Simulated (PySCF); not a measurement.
# C5H8O4Si: what the fields show

Input

```
{"job": {"kind": "nmr", "xc": "PBE0", "basis": "pcSseg-1"}, "charge": 0, "multiplicity": 1}
C      3.060503    -0.411039    -0.974523
Si     2.263551     0.558949     0.447027
C      0.560530    -0.267811     0.760374
O      0.282180    -1.114402     1.563459
O     -0.352422     0.242640    -0.114943
C     -1.630947    -0.307191    -0.147059
C     -2.744882     0.691144    -0.485405
C     -2.889158    -0.176113    -1.723819
O     -3.594864    -0.210811    -2.673381
O     -1.873000    -1.013874    -1.375432
H      3.227982    -1.449698    -0.697746
H      4.020200     0.015309    -1.252549
H      2.426115    -0.403635    -1.858208
H      1.981889     1.948999     0.084362
H      3.025605     0.456705     1.691851
H     -1.781308    -0.964903     0.717499
H     -2.389275     1.698908    -0.684433
H     -3.601458     0.713140     0.181749
```

Run with:

```sh
OMP_NUM_THREADS=1 python probes_run.py task.json out
```

Geometry: GFN2-xTB.

The calculation used PBE0/pcSseg-1, SCF density, gas phase, non-relativistic (PySCF).

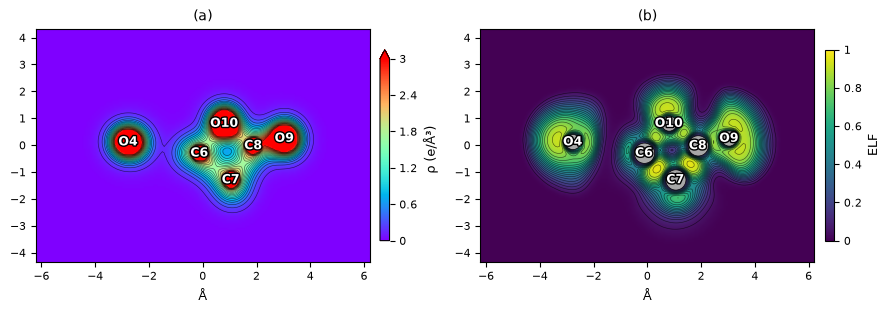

Figure 1. (a) total electron density; (b) ELF on the plane of atoms C7, C6 and O10. Grey discs cover the atomic cores in the ELF map.

Q: Read the bonding off the picture.

A: The section cuts through O and C sites. C–O (1.18 Å): the density is about 3.5 e/Å³ at the midpoint; the ELF peaks at about 0.85 between the atoms (a multiple bond). C–C (1.52 Å): ρ is about 1.7 e/Å³ halfway; the ELF peaks at about 0.95 between the atoms; a shared electron pair. C–O (1.36 Å): the density is about 2.4 e/Å³ at the midpoint, with its minimum of 2.1 e/Å³ about 0.5 Å from C; the ELF peaks at about 0.85 between the atoms, as expected for a shared but strongly polarised pair. The ELF also peaks beside O9, O4 and O10, away from the bonds: lone-pair regions.

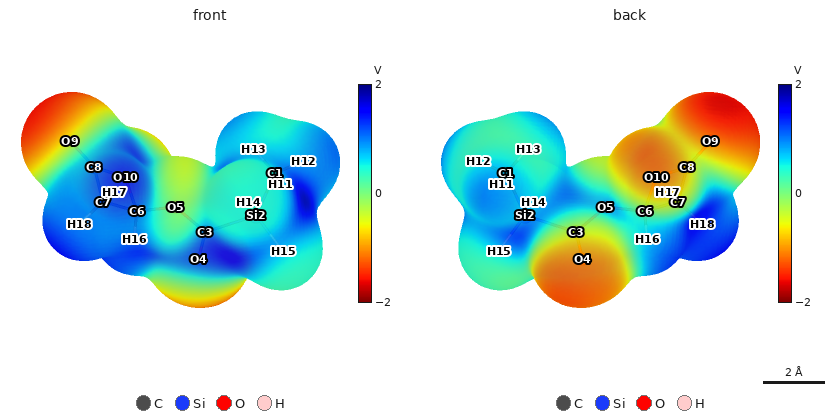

Figure 2. The molecular electrostatic potential painted on the density surface at 0.002 e/bohr³, seen from the front and from behind; the colour scale runs from red (negative) to blue (positive).

Q: Where is the surface potential most negative and most positive?

A: The most negative region (about −1.6 V) lies over O9, the most positive (about +1.6 V) over Si2 and C6. O9 is a likely acceptor of a hydrogen bond.

The PBE0/pcSseg-1 NMR shielding run behind this (18 atoms in its input) took 98 s (wall time) on one thread of Arm Neoverse N1, with a peak memory of 0.95 GiB. The host was shared, so the time is rough.
